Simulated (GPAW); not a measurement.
## Ballistic transport through BN in line between two W chains, from relaxation to T(E)

Aim: the conductance of BN in line between two W chains after relaxation, and whether geometry, basis or functional moves it most.

Program: GPAW 26.7.0. Level of theory: GPAW LCAO, PAW setups; relaxation of the junction within the symmetry of its start, lead ends held, in the first sound run; inputs show where later runs differ. Results are calculated unless marked as measured.

### Step 1. Set-up

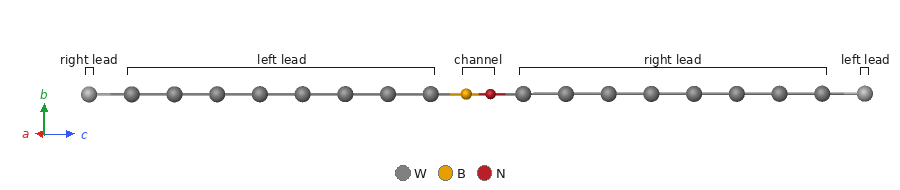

The cell as given, from the side, with the c axis across the page (tungsten grey, boron orange, nitrogen red). Some periodic images of atoms are drawn too.

The cell holds 18 atoms: 16 W, 1 B and 1 N. Cell: a = 9.000 Å, b = 9.000 Å, c = 38.625 Å, α = 90.0°, β = 90.0°, γ = 90.0°. Regions: left lead, 8 atoms (8 W); channel, 2 atoms (1 B and 1 N); right lead, 8 atoms (8 W). Vacuum lies along a and b. The structure is stacked along c, and the current runs across the ab planes.

### Step 2. Relaxation

Transmission follows bond lengths closely, so the atoms between the held lead ends are relaxed first, within whatever symmetry the start has.

run.py reads:

```python
import json
from ase import Atoms
from ase.constraints import FixAtoms
from ase.optimize import BFGS
from gpaw import GPAW, FermiDirac

device = Atoms(
    ['W', 'W', 'W', 'W', 'W', 'W', 'W', 'W', 'B', 'N', 'W', 'W', 'W', 'W', 'W', 'W', 'W', 'W'],
    positions=[
        [4.50000, 4.50000, 1.12500],
        [4.50000, 4.50000, 3.37500],
        [4.50000, 4.50000, 5.62500],
        [4.50000, 4.50000, 7.87500],
        [4.50000, 4.50000, 10.12500],
        [4.50000, 4.50000, 12.37500],
        [4.50000, 4.50000, 14.62500],
        [4.50000, 4.50000, 16.87500],
        [4.50000, 4.50000, 18.74620],
        [4.50000, 4.50000, 20.02620],
        [4.50000, 4.50000, 21.75000],
        [4.50000, 4.50000, 24.00000],
        [4.50000, 4.50000, 26.25000],
        [4.50000, 4.50000, 28.50000],
        [4.50000, 4.50000, 30.75000],
        [4.50000, 4.50000, 33.00000],
        [4.50000, 4.50000, 35.25000],
        [4.50000, 4.50000, 37.50000]],
    cell=[[9.0, 0.0, 0.0], [0.0, 9.0, 0.0], [0.0, 0.0, 38.625]],
    pbc=True)

device.set_constraint(FixAtoms([0, 1, 2, 3, 4, 5, 6, 11, 12, 13, 14, 15, 16, 17]))
device.calc = GPAW(mode='lcao', basis='dzp', xc='PBE', h=0.18,
                   kpts={'size': (1, 1, 2), 'gamma': True},
                   symmetry={'tolerance': 1e-3, 'extra_ids': [1, 1, 1, 1, 1, 1, 1, 0, 0, 0, 0, 1, 1, 1, 1, 1, 1, 1]},
                   occupations=FermiDirac(0.1), maxiter=250,
                   mixer=dict(beta=0.1, nmaxold=8, weight=100.0),
                   convergence=dict(density=0.0001), txt='relax.txt')
path = []
opt = BFGS(device, maxstep=0.15)
opt.attach(lambda: path.append((device.get_potential_energy(), device.positions.tolist(), device.get_forces().tolist())))
relaxed = bool(opt.run(fmax=0.05, steps=50))
json.dump(dict(relaxed=relaxed, path=path, positions=device.positions.tolist(), moments=device.get_magnetic_moments().tolist(),
               forces=device.get_forces(apply_constraint=False).tolist()), open('result.json', 'w'))
```

On the command line:

```console
> OMP_NUM_THREADS=1 OPENBLAS_NUM_THREADS=1 python run.py
```

Output:

```text
Step          Energy          fmax
BFGS:    0      -96.916099        5.922307
BFGS:    1      -97.526541        3.138274
BFGS:    2      -97.645983        2.904782
BFGS:    3      -97.744729        0.214066
BFGS:    4      -97.745125        0.028791
```

The job ended after 16 min (1 thread of Arm Neoverse V1, shared host; peak memory 2 GiB).

The steps of the relaxation:

```csv
step,energy less that of the first step (eV),largest force (eV/Å)
1,0.0000,5.9223
2,-0.6315,3.1383
3,-0.7794,2.9048
4,-0.8698,0.2141
5,-0.8709,0.0288
```

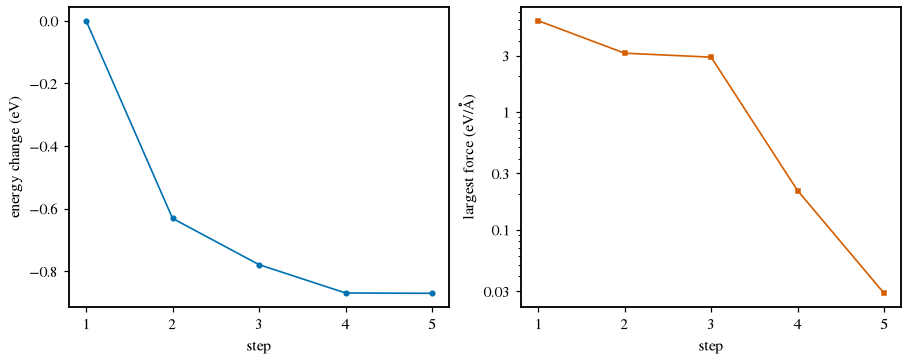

Energy and largest force along the relaxation.

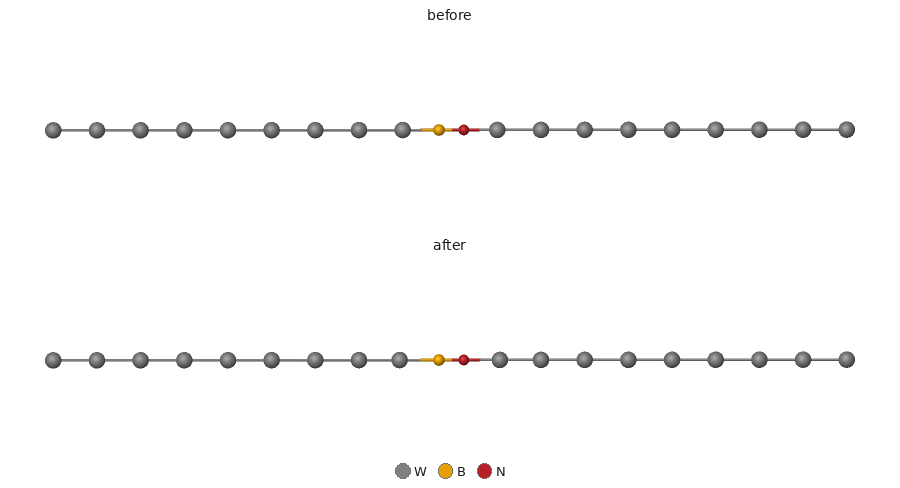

Before and after, at one scale.

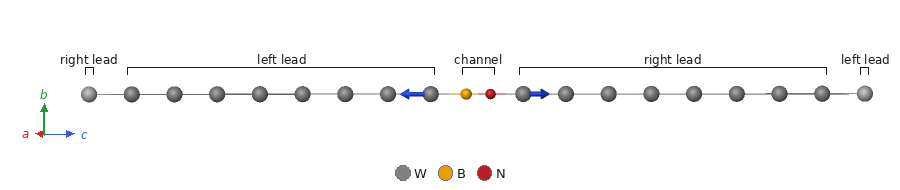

Displacements in the relaxation, exaggerated; the longest in the cell stands for 0.16 Å. Some periodic images of atoms are drawn too.

The atoms that moved most (Å):

```csv
atom,dx,dy,dz,length
W8,0.000,0.000,-0.158,0.158
W11,0.000,0.000,0.132,0.132
```

Final coordinates:

```cif
data_structure
_symmetry_space_group_name_H-M 'P 1'
_symmetry_Int_Tables_number 1
_cell_length_a 9.0000
_cell_length_b 9.0000
_cell_length_c 38.6250
_cell_angle_alpha 90.000
_cell_angle_beta 90.000
_cell_angle_gamma 90.000
_cell_volume 3128.63
loop_
_atom_site_label
_atom_site_type_symbol
_atom_site_fract_x
_atom_site_fract_y
_atom_site_fract_z
_atom_site_occupancy
W1 W 0.50000 0.50000 0.02913 1
W2 W 0.50000 0.50000 0.08738 1
W3 W 0.50000 0.50000 0.14563 1
W4 W 0.50000 0.50000 0.20388 1
W5 W 0.50000 0.50000 0.26214 1
W6 W 0.50000 0.50000 0.32039 1
W7 W 0.50000 0.50000 0.37864 1
W8 W 0.50000 0.50000 0.43280 1
B9 B 0.50000 0.50000 0.48523 1
N10 N 0.50000 0.50000 0.51846 1
W11 W 0.50000 0.50000 0.56653 1
W12 W 0.50000 0.50000 0.62136 1
W13 W 0.50000 0.50000 0.67961 1
W14 W 0.50000 0.50000 0.73786 1
W15 W 0.50000 0.50000 0.79612 1
W16 W 0.50000 0.50000 0.85437 1
W17 W 0.50000 0.50000 0.91262 1
W18 W 0.50000 0.50000 0.97087 1
```

The relaxation lowered the energy of the cell by 0.871 eV (energies extrapolated to zero smearing; the optimiser's log prints free energies). The largest force left on a free atom is 0.029 eV/Å.

### Step 3. Double-zeta polarised basis

Localised orbitals split the wire into layers that couple to their neighbours alone, which is what the Green's function method needs; double zeta with polarisation is the usual level for numbers.

This step: GPAW LCAO, PAW setups; Landauer transmission from Green's functions with principal layers (ASE), zero bias (GPAW 26.7.0).

run.py reads:

```python
import json
import numpy as np
from ase import Atoms
from ase.transport.calculators import TransportCalculator
from gpaw import GPAW, FermiDirac
from gpaw.lcao.tools import get_lcao_hamiltonian
from scipy.linalg import eigh

# The junction with lead layers at both ends, along the third cell vector
device = Atoms(
    ['W', 'W', 'W', 'W', 'W', 'W', 'W', 'W', 'B', 'N', 'W', 'W', 'W', 'W', 'W', 'W', 'W', 'W'],
    positions=[
        [4.50000, 4.50000, 1.12500],
        [4.50000, 4.50000, 3.37500],
        [4.50000, 4.50000, 5.62500],
        [4.50000, 4.50000, 7.87500],
        [4.50000, 4.50000, 10.12500],
        [4.50000, 4.50000, 12.37500],
        [4.50000, 4.50000, 14.62500],
        [4.50000, 4.50000, 16.71688],
        [4.50000, 4.50000, 18.74202],
        [4.50000, 4.50000, 20.02568],
        [4.50000, 4.50000, 21.88209],
        [4.50000, 4.50000, 24.00000],
        [4.50000, 4.50000, 26.25000],
        [4.50000, 4.50000, 28.50000],
        [4.50000, 4.50000, 30.75000],
        [4.50000, 4.50000, 33.00000],
        [4.50000, 4.50000, 35.25000],
        [4.50000, 4.50000, 37.50000]],
    cell=[[9.0, 0.0, 0.0], [0.0, 9.0, 0.0], [0.0, 0.0, 38.625]],
    pbc=True)

# One principal layer of the lead: the first 5 atoms of the device
lead = Atoms(
    ['W', 'W', 'W', 'W', 'W'],
    positions=[
        [4.50000, 4.50000, 1.12500],
        [4.50000, 4.50000, 3.37500],
        [4.50000, 4.50000, 5.62500],
        [4.50000, 4.50000, 7.87500],
        [4.50000, 4.50000, 10.12500]],
    cell=[[9.0, 0.0, 0.0], [0.0, 9.0, 0.0], [0.0, 0.0, 11.25]],
    pbc=True)

settings = dict(mode='lcao', basis='dzp', xc='PBE', h=0.18,
                occupations=FermiDirac(0.1), maxiter=250,
                mixer=dict(beta=0.1, nmaxold=8, weight=100.0),
                convergence=dict(density=0.0001))
energies = np.arange(-2, 2 + 1e-9, 0.025)
eta = 0.0001
n1, n2 = 1, 1
# k and -k transmit alike, so half of the mesh across the current serves
mesh = [(i, j) for i in range(n1) for j in range(n2) if (i, j) <= (-i % n1, -j % n2)]
weights = np.array([1 if (i, j) == (-i % n1, -j % n2) else 2 for i, j in mesh]) / (n1 * n2)

# [... helper functions left out ...]
fermi_lead = ground_state(lead, (1, 1, 10), 'lead.txt')
fermi_device = ground_state(device, (1, 1, 2), 'device.txt')
# [... loop over the mesh left out, but for ...]
        # Shift the lead onto the potential of the device's first layer
        shift = ((H[:, 0, 0] - H0[:, 0, 0]) / S0[0, 0]).real.mean()
# [...]
kT = 8.617333e-5 * 300
bias = [0.1, 0.2, 0.5, 1.0, 1.5, 2.0]
# [... integrals and printing left out ...]
```

Output:

```text
basis functions: device 490, principal layer 145
Fermi level: lead -2.6611 eV, device -2.7407 eV; lead shifted by -0.0095 eV
largest coupling past the next layer 7.88e-06 eV, largest misfit of the first layer 0.178 eV
  E-E_F (eV)   T (one spin)  [channel counts left out]
    -2.000    6.3894e-01
    -1.975    6.3312e-01
    -1.950    6.2738e-01
    -1.925    6.2167e-01
    -1.900    6.1593e-01
    -1.875    6.1011e-01
    -1.850    6.0418e-01
    -1.825    5.9811e-01
    -1.800    5.9189e-01
    -1.775    5.8550e-01
    -1.750    5.7917e-01
    -1.725    5.7216e-01
    -1.700    5.6551e-01
    -1.675    5.5815e-01
    -1.650    5.5102e-01
    -1.625    5.4377e-01
[...]
1.825    4.5731e-02
     1.850    4.5592e-02
     1.875    4.5581e-02
     1.900    4.5696e-02
     1.925    4.5808e-02
     1.950    4.5913e-02
     1.975    4.6009e-02
     2.000    4.6093e-02
conductance at 300 K: 0.6558 G0 a cell; thermopower -2.37 uV/K
current from the zero-bias T(E) at 0.1 V: 5.0787 uA
current from the zero-bias T(E) at 0.2 V: 10.143 uA
current from the zero-bias T(E) at 0.5 V: 25.127 uA
current from the zero-bias T(E) at 1.0 V: 48.997 uA
current from the zero-bias T(E) at 1.5 V: 71.831 uA
current from the zero-bias T(E) at 2.0 V: 95.197 uA
```

Run time: 7.7 min. Hardware: 1 thread; peak memory 2.2 GiB.

This step gave:

```yaml
conductance: 0.6558 G₀
largest_coupling_past_the_next_principal_layer: 7.88e-6 eV
largest_misfit_of_the_first_principal_layer: 0.1778 eV
shift_that_aligns_the_lead: -0.009541 eV
basis_functions_of_the_junction: 490
basis_functions_of_a_principal_layer: 145
transmission_at_the_fermi_level_one_spin: 0.6567
```

One spin. Transmission, zone mean against energy, zero at the Fermi level:

```csv
energy (eV),"transmission, zone mean"
-2.0000,0.639
-1.7500,0.579
-1.5000,0.507
-1.2500,0.445
-1.0000,0.418
-0.7500,0.434
-0.5000,0.496
-0.2500,0.583
0.0000,0.657
0.2500,0.688
0.5000,0.700
0.7500,0.742
1.0000,0.834
1.2500,0.943
1.4000,0.973
1.5000,0.952
1.7500,0.0452
2.0000,0.0461
```

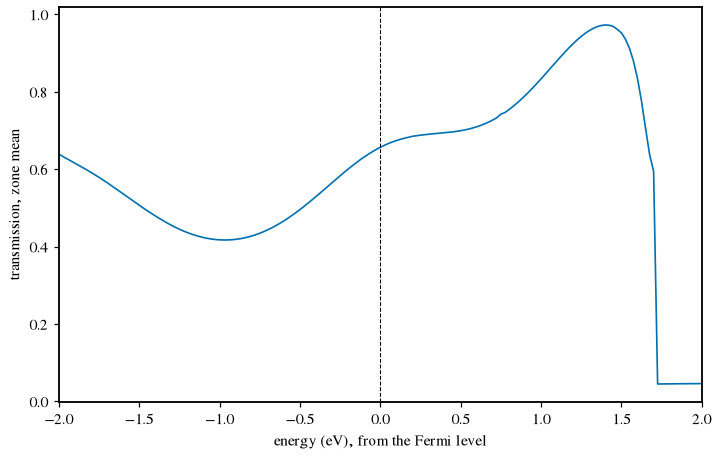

Transmission, zone mean against energy.

Not self-consistent under bias; the bias window is split evenly. Table of current through one cell, from the zero-bias transmission by bias:

```csv
bias (V),"current through one cell, from the zero-bias transmission (μA)"
0.100,5.08
0.200,10.1
0.500,25.1
1.000,49.0
1.500,71.8
2.000,95.2
```

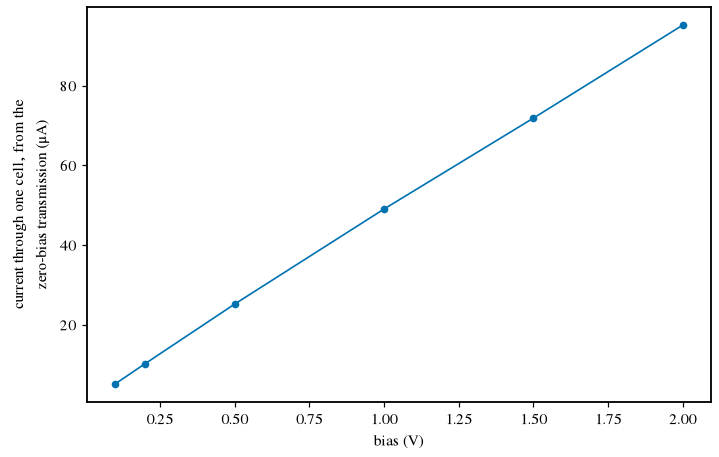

Current through one cell, from the zero-bias transmission against bias.

Table of transmission of the three most open eigenchannels by energy, zero at the Fermi level:

```csv
energy (eV),channel 1,channel 2,channel 3
-2.000,0.274,0.274,0.0915
-1.500,0.216,0.216,0.0743
-1.000,0.176,0.176,0.0654
-0.500,0.216,0.216,0.0627
0.000,0.297,0.297,0.0616
0.500,0.323,0.323,0.0524
1.000,0.394,0.394,0.0445
1.500,0.454,0.454,0.0425
2.000,0.0430,0.00307,4.7e-9
```

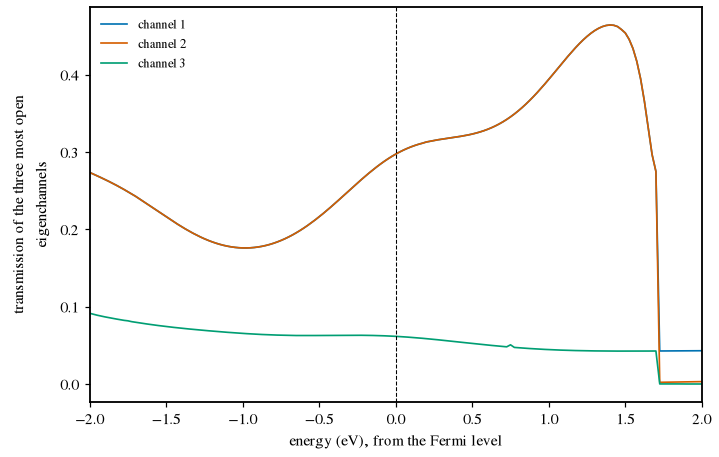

Transmission of the three most open eigenchannels, plotted against energy.

Couplings past the next layer reach 7.9e-6 eV, small enough to drop; the matrix elements of the cell's first layer differ from the bulk lead's by up to 0.18 eV. That layer keeps its own values in the calculation, and only beyond it is the lead taken as perfect. The Fermi levels of lead and junction count from different zeros of potential, one for each periodic cell; with both set to zero, the small remaining shift is what aligns them. Without spin-orbit coupling, which is large for these atoms, channel counts and T are those of the scalar-relativistic bands. By hand: G = 0.6558 × 77.48 μS = 50.8 μS, a resistance of 19.7 kΩ; at 0.1 V a linear junction would pass 5.08 μA, and the integral over the bias window gives 5.08 μA.

### Step 4. Single-zeta polarised basis

The second zeta is dropped, the polarisation orbitals stay.

Changes to run.py since step 3:

```diff
@@ -45,3 +45,3 @@
 
-settings = dict(mode='lcao', basis='dzp', xc='PBE', h=0.18,
+settings = dict(mode='lcao', basis='szp(dzp)', xc='PBE', h=0.18,
                 occupations=FermiDirac(0.1), maxiter=250,
```

Output:

```text
basis functions: device 274, principal layer 80
Fermi level: lead -2.6335 eV, device -2.7709 eV; lead shifted by -0.0083 eV
largest coupling past the next layer 7.88e-06 eV, largest misfit of the first layer 0.183 eV
  E-E_F (eV)   T (one spin)  [channel counts left out]
    -2.000    6.1660e-01
    -1.975    6.1077e-01
    -1.950    6.0497e-01
    -1.925    5.9916e-01
    -1.900    5.9331e-01
    -1.875    5.8737e-01
    -1.850    5.8132e-01
    -1.825    5.7513e-01
    -1.800    5.6880e-01
    -1.775    5.6232e-01
    -1.750    5.5565e-01
    -1.725    5.4846e-01
    -1.700    5.4183e-01
    -1.675    5.3485e-01
    -1.650    5.2776e-01
    -1.625    5.2060e-01
[...]
1.825    3.7169e-02
     1.850    3.6580e-02
     1.875    3.6583e-02
     1.900    3.6589e-02
     1.925    3.6599e-02
     1.950    3.6612e-02
     1.975    3.6627e-02
     2.000    3.6643e-02
conductance at 300 K: 0.65163 G0 a cell; thermopower -2.324 uV/K
current from the zero-bias T(E) at 0.1 V: 5.0465 uA
current from the zero-bias T(E) at 0.2 V: 10.079 uA
current from the zero-bias T(E) at 0.5 V: 24.97 uA
current from the zero-bias T(E) at 1.0 V: 48.703 uA
current from the zero-bias T(E) at 1.5 V: 71.41 uA
current from the zero-bias T(E) at 2.0 V: 94.628 uA
```

Elapsed: 4.7 min, on 1 thread; peak memory 2.1 GiB.

This step gave:

```
conductance                                 : 0.6516 G₀
largest misfit of the first principal layer : 0.1828 eV
shift that aligns the lead                  : -0.008265 eV
basis functions of the junction             : 274
basis functions of a principal layer        : 80
transmission at the Fermi level (one spin)  : 0.6525
```

One spin. Table of transmission, zone mean by energy, zero at the Fermi level:

```csv
energy (eV),"transmission, zone mean"
-2.0000,0.617
-1.7500,0.556
-1.5000,0.485
-1.2500,0.428
-1.0000,0.406
-0.7500,0.428
-0.5000,0.492
-0.2500,0.580
0.0000,0.652
0.2500,0.683
0.5000,0.697
0.7500,0.739
1.0000,0.837
1.2500,0.959
1.5000,1.02
1.7500,0.0368
2.0000,0.0366
```

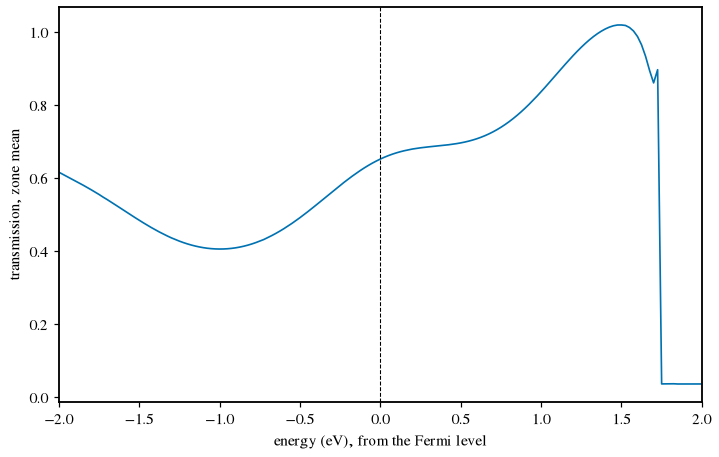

Transmission, zone mean, plotted against energy.

Not self-consistent under bias; the bias window is split evenly. Table of current through one cell, from the zero-bias transmission by bias:

```csv
bias (V),"current through one cell, from the zero-bias transmission (μA)"
0.100,5.05
0.200,10.1
0.500,25.0
1.000,48.7
1.500,71.4
2.000,94.6
```

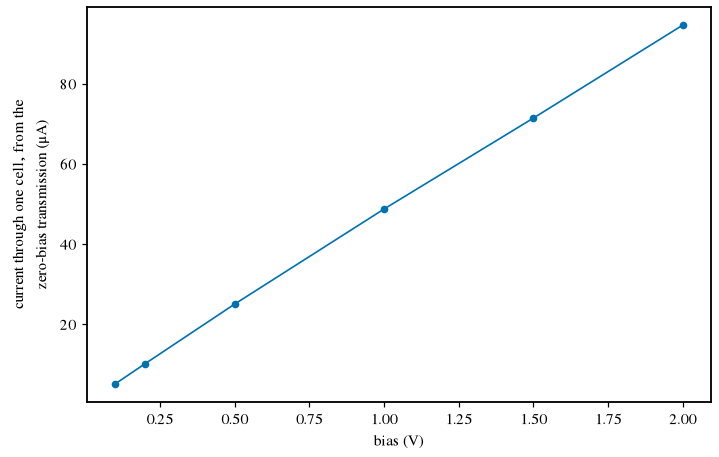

Current through one cell, from the zero-bias transmission, plotted against bias.

Table of transmission of the three most open eigenchannels by energy, zero at the Fermi level:

```csv
energy (eV),channel 1,channel 2,channel 3
-2.000,0.260,0.260,0.0960
-1.500,0.205,0.205,0.0751
-1.000,0.170,0.170,0.0659
-0.500,0.215,0.215,0.0615
0.000,0.297,0.297,0.0586
0.500,0.324,0.324,0.0484
1.000,0.398,0.398,0.0397
1.500,0.491,0.491,0.0365
2.000,0.0356,0.00105,2.4e-9
```

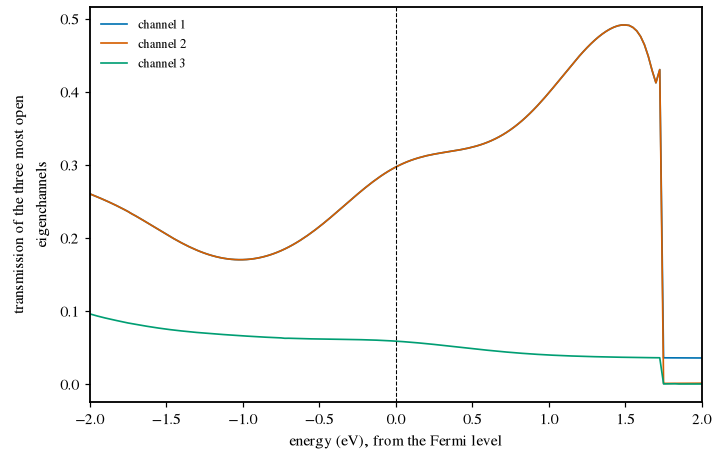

Transmission of the three most open eigenchannels against energy.

The conductance, 0.652 G₀, lies 0.6 % below that of the dzp run.

(Continued in part 2 of 2.)

[Logs are printed without paths, hosts, clocks, repeated set-up lines and the standing remarks that a program may print on its own settings, such as how far it seeks lower states.]

[Hosts, paths, dates, database ids (printed as entryN), source tags and the programs' standing remarks are cut or masked in the printed files.]
